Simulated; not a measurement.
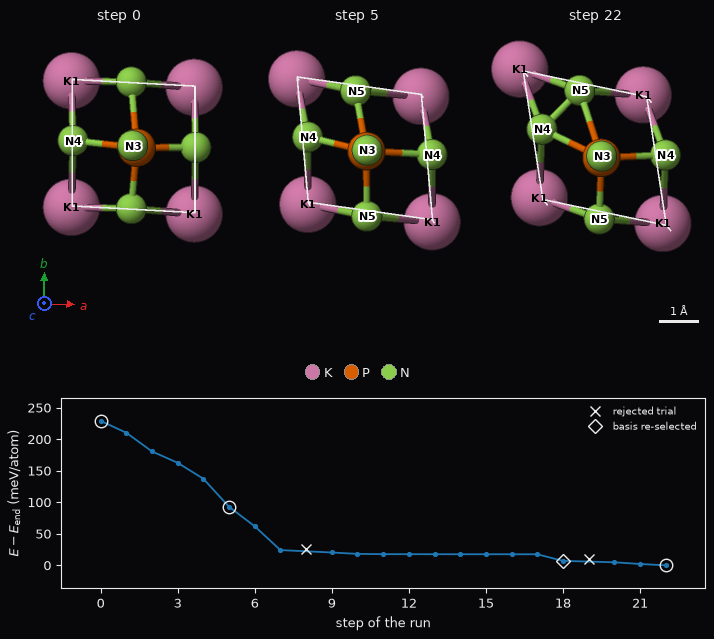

Frames of a relaxation of crystalline KPN$_{3}$ (built on the tetragonal perovskite type) (coarse preliminary run), marked on the history of the run. Style: ball-and-stick. Shown: the cell of the calculation, along the c axis.

Theory: DFT PBE, scalar-relativistic, plane waves, PAW.

Input file:
```yaml
crystal:
  lattice:
    - [3.1940276036, -0.0890255858, 0.02977419]
    - [-0.0890255858, 3.2903674508, -0.055553081]
    - [0.0575089559, -0.1073009773, 6.3547033083]
  atoms:
    - { symbol: K, position: [-0.0062807608, -0.0109426331, 0.0919790584] }
    - { symbol: P, position: [0.5253854994, 0.4877842544, 0.5763431354] }
    - { symbol: "N", position: [0.4925053361, 0.5023957728, 0.8380983459], spin: 0.64 }
    - { symbol: "N", position: [0.0068937619, 0.5164122187, 0.4783263555] }
    - { symbol: "N", position: [0.4814961634, 0.0043503872, 0.4752531048] }
basis:
  ecutwfc: 420
kpoints:
  mp_grid: { grid: [8, 8, 4] }
hamiltonian:
  xc: pbe
scf:
  occupations: { method: gaussian, width: 0.1 }
output:
  forces: true
  stress: true
  eigenvalues: true
  populations: true
magnetization:
  spin_polarized: true
relax:
  adjacent_minimum: "off"
  f_tol: 0.015
  max_steps: 120
  cell: { stress_tol: 0.15 }
```

Command:
```bash
dft run input.yaml --threads 1 --pin off --max-ram 2560MiB --backend cpu --events-out ev --progress --plain --runs-dir out
```

**What happens along the run?**

The run was cut off at its time limit before the relaxation converged, so the last structure is only a point on the way. K1 moves most relative to the cell: 0.32 Å roughly along [−1 1 0]. Largest moves by element: K 0.32 Å, N 0.27 Å, P 0.17 Å. The volume changes by +0.4 %, with a 3.195 → 3.279 Å (+2.6 %), b 3.292 → 3.379 Å (+2.7 %), c 6.356 → 6.458 Å (+1.6 %), α 91.9° → 88.8°, β 88.9° → 91.8°, γ 93.2° → 110.5°. Among the contacts that change: K1–N3 2.778 → 3.694 Å, N4–N5 2.148 → 1.409 Å, K1–N3 (another image) 2.933 → 2.689 Å, K1–N3 (another image) 2.791 → 2.568 Å. New bonds form, among them: N4–N5 (2.15 → 1.41 Å). Among the angles between lasting bonds that change: K1–N4–P2 112.3° → 133.3°, K1–N5–P2 111.9° → 130.0°, N4–P2–N5 83.8° → 99.1°. The space group stays P1 (No. 1). After 19 accepted moves (22 points after the start) the energy has fallen by 229 meV per atom. Largest force component: 1.9 eV/Å at the start, 0.25 eV/Å at the end. Pressure: 1.22 GPa at the start and 0.52 GPa at the end. The line search rejected the trial steps at points 8, 19 of the run. The SCF was repeated once at an unchanged geometry on a basis and grid sized afresh for the cell, which shifted the energy by 10.5 meV per atom at most. The program noted that the starting moments weren't kept. Cost: 26 min on 1 thread of Arm Neoverse V1, on a shared host, peak memory 0.64 GiB. From step 0 to 5: N atoms move most (0.13 Å), volume −0.3 %, energy −136 meV per atom. From step 5 to 22: K1 moves most (0.25 Å), volume +0.8 %, energy −92.9 meV per atom.

```json
{"step": "0", "E − E(0), meV/atom": "0.00", "largest force component, eV/Å": "1.8847", "pressure, GPa": "1.22", "volume, Å³/atom": "13.342", "note": ""}
{"step": "1", "E − E(0), meV/atom": "-18.81", "largest force component, eV/Å": "1.4910", "pressure, GPa": "0.47", "volume, Å³/atom": "13.312", "note": ""}
{"step": "2", "E − E(0), meV/atom": "-48.48", "largest force component, eV/Å": "0.8630", "pressure, GPa": "0.17", "volume, Å³/atom": "13.217", "note": ""}
{"step": "3", "E − E(0), meV/atom": "-66.49", "largest force component, eV/Å": "0.5613", "pressure, GPa": "-1.18", "volume, Å³/atom": "13.391", "note": ""}
{"step": "4", "E − E(0), meV/atom": "-91.84", "largest force component, eV/Å": "1.4382", "pressure, GPa": "-0.43", "volume, Å³/atom": "13.285", "note": ""}
{"step": "5", "E − E(0), meV/atom": "-136.28", "largest force component, eV/Å": "1.2639", "pressure, GPa": "-1.78", "volume, Å³/atom": "13.296", "note": ""}
{"step": "6", "E − E(0), meV/atom": "-167.21", "largest force component, eV/Å": "2.1776", "pressure, GPa": "2.60", "volume, Å³/atom": "13.052", "note": ""}
{"step": "7", "E − E(0), meV/atom": "-205.02", "largest force component, eV/Å": "0.4725", "pressure, GPa": "-1.08", "volume, Å³/atom": "13.418", "note": ""}
{"step": "8", "E − E(0), meV/atom": "-203.33", "largest force component, eV/Å": "1.4347", "pressure, GPa": "-1.73", "volume, Å³/atom": "13.385", "note": "rejected"}
{"step": "9", "E − E(0), meV/atom": "-208.82", "largest force component, eV/Å": "0.0719", "pressure, GPa": "-0.39", "volume, Å³/atom": "13.276", "note": ""}
{"step": "10", "E − E(0), meV/atom": "-211.05", "largest force component, eV/Å": "0.1920", "pressure, GPa": "0.25", "volume, Å³/atom": "13.149", "note": ""}
{"step": "11", "E − E(0), meV/atom": "-211.46", "largest force component, eV/Å": "0.1334", "pressure, GPa": "0.11", "volume, Å³/atom": "13.168", "note": ""}
{"step": "12", "E − E(0), meV/atom": "-211.52", "largest force component, eV/Å": "0.0328", "pressure, GPa": "-0.01", "volume, Å³/atom": "13.178", "note": ""}
{"step": "13", "E − E(0), meV/atom": "-211.55", "largest force component, eV/Å": "0.0423", "pressure, GPa": "-0.04", "volume, Å³/atom": "13.180", "note": ""}
{"step": "14", "E − E(0), meV/atom": "-211.59", "largest force component, eV/Å": "0.0489", "pressure, GPa": "0.05", "volume, Å³/atom": "13.180", "note": ""}
{"step": "15", "E − E(0), meV/atom": "-211.59", "largest force component, eV/Å": "0.0255", "pressure, GPa": "-0.07", "volume, Å³/atom": "13.191", "note": ""}
{"step": "16", "E − E(0), meV/atom": "-211.64", "largest force component, eV/Å": "0.0164", "pressure, GPa": "0.02", "volume, Å³/atom": "13.178", "note": ""}
{"step": "17", "E − E(0), meV/atom": "-211.64", "largest force component, eV/Å": "0.0145", "pressure, GPa": "0.00", "volume, Å³/atom": "13.181", "note": ""}
{"step": "18", "E − E(0), meV/atom": "-222.11", "largest force component, eV/Å": "0.0245", "pressure, GPa": "0.83", "volume, Å³/atom": "13.181", "note": "same geometry, new basis"}
{"step": "19", "E − E(0), meV/atom": "-219.71", "largest force component, eV/Å": "0.7417", "pressure, GPa": "0.82", "volume, Å³/atom": "13.372", "note": "rejected"}
{"step": "20", "E − E(0), meV/atom": "-224.38", "largest force component, eV/Å": "0.2411", "pressure, GPa": "-0.41", "volume, Å³/atom": "13.345", "note": ""}
{"step": "21", "E − E(0), meV/atom": "-227.03", "largest force component, eV/Å": "0.3464", "pressure, GPa": "0.17", "volume, Å³/atom": "13.467", "note": ""}
{"step": "22", "E − E(0), meV/atom": "-229.22", "largest force component, eV/Å": "0.2535", "pressure, GPa": "0.52", "volume, Å³/atom": "13.398", "note": ""}
```
